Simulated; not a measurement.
# ZrSi: zone-centre modes as displacements

ZrSi, hexagonal, space group P6₃/mmc (No. 194). The arrows show how the atoms move in one of the vibrations at the zone centre; half a period later all arrows turn round. Modes computed with PBEsol by linear response, at the computed lattice constants.

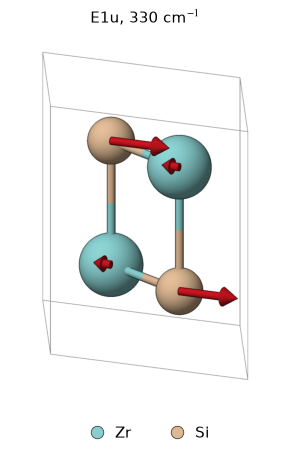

The E1u mode at 330 cm⁻¹ is twofold, so the motion can also point elsewhere; in it Si has 76 % of the kinetic energy.

Away from the zone centre this structure has imaginary frequencies with PBEsol, so it isn't stable at this level.

The structure was drawn up for calculations; no measured crystal of this kind stands behind it.

The run (DFPT phonons, PBEsol, ZrSi, 4 atoms, k-mesh 12×12×6, cutoff 420 eV) took 31 s on 4 threads of AMD EPYC 9R14 (Zen 4), shared host.
